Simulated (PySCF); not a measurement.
## Electronic structure of FH₃Si···CH₂S (SMILES F[SiH3].C=S) in real space

```xyz
9

Si    0.2451    0.0539   -0.1775
F    -0.6547   -1.3107   -0.3977
H    -0.6769    1.2055   -0.0108
H     1.0268   -0.1763    1.0707
H     1.1570    0.2136   -1.3386
C    -2.2120   -1.0236   -3.1057
S    -1.5655    0.4493   -3.1905
H    -2.8066   -1.4405   -3.9294
H    -2.0734   -1.6592   -2.2211
```

Geometry: PBE0-D3(BJ)/def2-SVPD.

The calculation used wB97M-D3(BJ)/def2-TZVPD, SCF density, gas phase (PySCF).

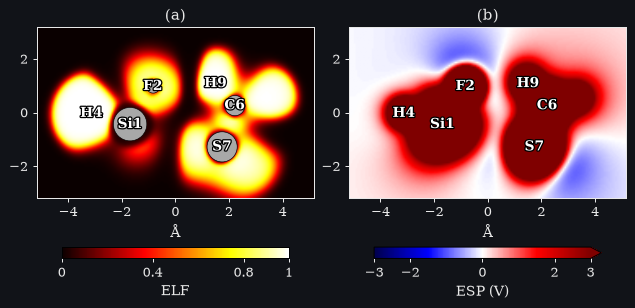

Figure 1. (a) ELF; (b) molecular electrostatic potential on the plane of atoms F2, Si1 and H4. Grey discs cover the atomic cores in the ELF map.

### What do the fields say about this system?

Atoms in the plane: Si, F, H, C and S.
Si1···S7 (3.54 Å): the ELF dips to about 0.05 between them (a weak contact between the two molecules).
C–S (1.61 Å): the ELF peaks at about 0.90 between the atoms; localised, covalent bonding.
Si–F (1.65 Å): the ELF peaks at about 0.85 in the valence shell of F, 0.5 Å from its nucleus, and is about 0.60 at the midpoint.
C–H (1.10 Å): the ELF climbs to about 1 towards the hydrogen, as it does in any bond to H; a covalent bond by its length.
Si–H (1.49 Å): the ELF climbs to about 1 towards the hydrogen.
The ELF also peaks beside S7 and F2, away from the bonds: lone-pair regions.
Outside the dense part of the complex the potential is most negative (−0.9 V) near F2.

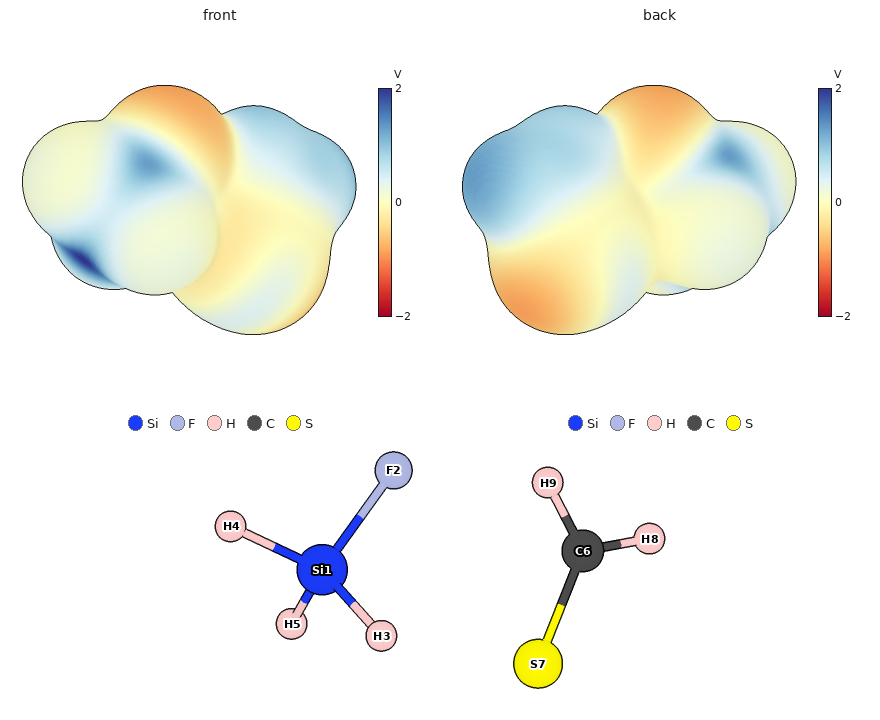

Figure 2. The electrostatic potential painted on the density surface at 0.002 e/bohr³, seen from the front and from behind; the colour scale runs from red (negative) to blue (positive). The bare structure is drawn below in the same view.

### Which sites attract a positive test charge, and which a negative one?

A positive charge is drawn to the negative regions and a negative charge to the positive ones. The most negative region (about −0.8 V) lies over F2 and S7, the most positive (about +1.9 V) over Si1.

### What dipole moment does the calculation give?

Its dipole moment is 0.35 D.

Run time: the PySCF run behind this (9 atoms in its input) took 58 s of wall time on one thread of Arm Neoverse V1, with a peak memory of 0.62 GiB. The host was shared with other jobs, which can slow a run.
